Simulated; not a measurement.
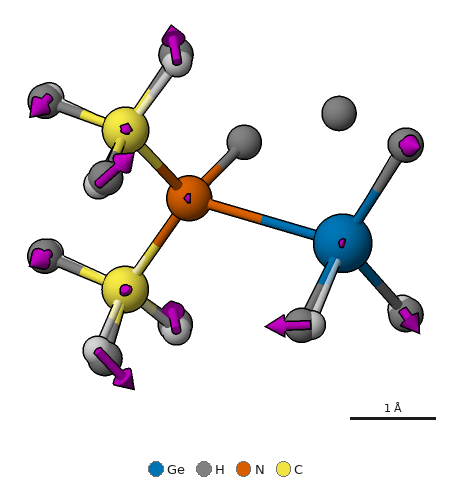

A constrained relaxation of C2H11GeN. The starting structure is drawn faded, the final one solid; purple arrows show the displacements, 5 times their true length. The two geometries are superimposed by the best rigid fit.

A ball-and-stick model, seen from a free direction.

The reaction that was planned forms Ge1–N7, H2–H6 and breaks Ge1–H2, H6–N7 (atoms numbered from 1 in input order).

Theory: RKS PBE0-D4/def2-SVP.

Input file:
```yaml
crystal:
  periodic: [false, false, false]
  atoms:
    - {symbol: Ge, position_ang: [-0.098000, 1.556700, -0.655600]}
    - {symbol: H, position_ang: [-1.519300, 0.062800, -1.797400]}
    - {symbol: H, position_ang: [0.469600, 1.608000, -2.024000]}
    - {symbol: H, position_ang: [-1.423200, 2.170400, -0.401700]}
    - {symbol: H, position_ang: [0.909300, 2.175900, 0.305100]}
    - {symbol: H, position_ang: [-0.891600, -0.473900, -0.883200]}
    - {symbol: N, position_ang: [-0.088600, -0.312500, 0.002200]}
    - {symbol: C, position_ang: [1.158800, -1.025400, -0.184600]}
    - {symbol: C, position_ang: [-0.629600, -0.498300, 1.333400]}
    - {symbol: H, position_ang: [1.476600, -0.906100, -1.219700]}
    - {symbol: H, position_ang: [1.027700, -2.090300, 0.021800]}
    - {symbol: H, position_ang: [1.939300, -0.633800, 0.476100]}
    - {symbol: H, position_ang: [-1.598800, -0.004000, 1.387300]}
    - {symbol: H, position_ang: [0.033000, -0.068800, 2.091800]}
    - {symbol: H, position_ang: [-0.765100, -1.560900, 1.548400]}
basis:
  gaussian: {orbitals: def2-SVP}
hamiltonian: {xc: pbe0, dispersion: d4}
relax: {f_tol: 0.04, max_steps: 150, escape_saddle: false, constraints: [{distance: [0, 6]}, {distance: [1, 5]}, {distance: [0, 1]}, {distance: [5, 6]}]}
```

Run as
```bash
dft run in.yaml --threads 8 --pin off --events-out ev --progress --plain --max-ram 19148MiB
```

**Atoms of which element are displaced furthest, and by how much?**

Hydrogen: up to 0.14 Å, against 0.03 Å for carbon.

**What did the optimiser do to the structure, and how much energy did it gain?**

The energy falls by 0.092 eV in 4 geometry steps. Largest force component left free by the constraints: 0.8 eV/Å at the start, 0.018 eV/Å at the end. The atom that moves furthest after the best rigid fit is H12 (0.14 Å). Largest moves by element: H 0.14 Å, C 0.03 Å, N 0.02 Å, Ge 0.02 Å. Some distances before and after: Ge1–H3 1.482 → 1.527 Å, Ge1–H5 1.523 → 1.566 Å, C8–H10 1.089 → 1.102 Å, C8–H12 1.095 → 1.103 Å. Bond angles that change, for instance: H5–Ge1–N7 99.8° → 96.3°, C8–N7–C9 112.1° → 115.0°, H3–Ge1–N7 109.7° → 112.3°. The run took 9 s on 8 threads of Arm Neoverse V2, with other jobs on the host.
